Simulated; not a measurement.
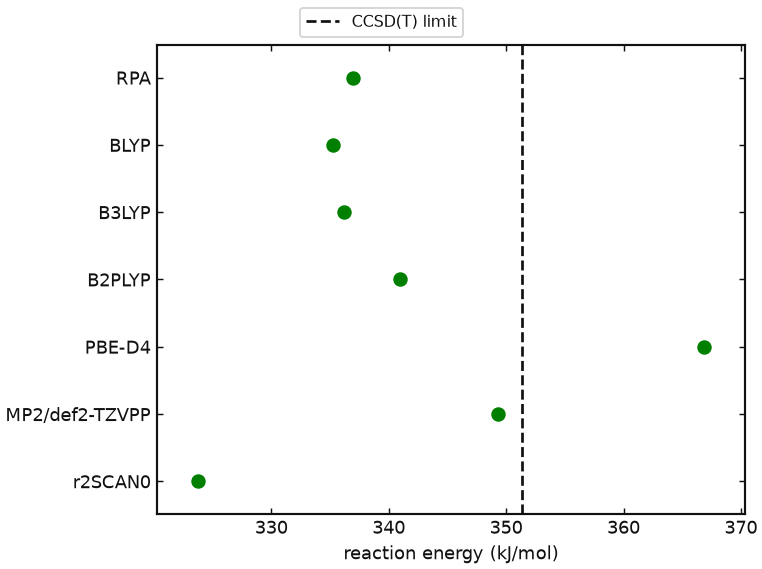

Electronic reaction energy of C₂H₈FNSi (FCNC[SiH3]) → CH₂ ([CH2]) [triplet] + CH₆FNSi (FCN[SiH3]) (SMILES in brackets) at several levels (functionals in def2-TZVPP unless a basis is named), isolated molecules at PBE0-D4 triple-zeta geometries, minima by their frequencies, no zero-point or thermal terms. The line is frozen-core CCSD(T) at the basis limit (MP2 extrapolated from triple and quadruple zeta, plus CCSD(T) less MP2 in a smaller set). RPA and B2PLYP hold a correlation term that converges slowly with the basis, so part of the distance to the limit is basis error. No dispersion term is added to BLYP, B3LYP, B2PLYP and r2SCAN0. The distance of MP2/def2-TZVPP to the limit includes basis error. The limit lies 10.5 kJ/mol from CCSD(T)/def2-TZVPP, so the line itself is uncertain by a part of that.

What do zero-point energy and temperature add?

Zero-point change −28.0 kJ/mol; at 298.15 K and 1 bar the CCSD(T) limit plus thermal terms gives an enthalpy of reaction of 329.9 and a free energy of 280.8 kJ/mol (harmonic PBE0-D4 modes, ideal gas).

What range do the values span, the line included?

From 323.7 kJ/mol (r2SCAN0) to 366.9 kJ/mol (PBE-D4).

Caveats: one conformer of each flexible molecule; other spin states of the triplet species weren't compared here.
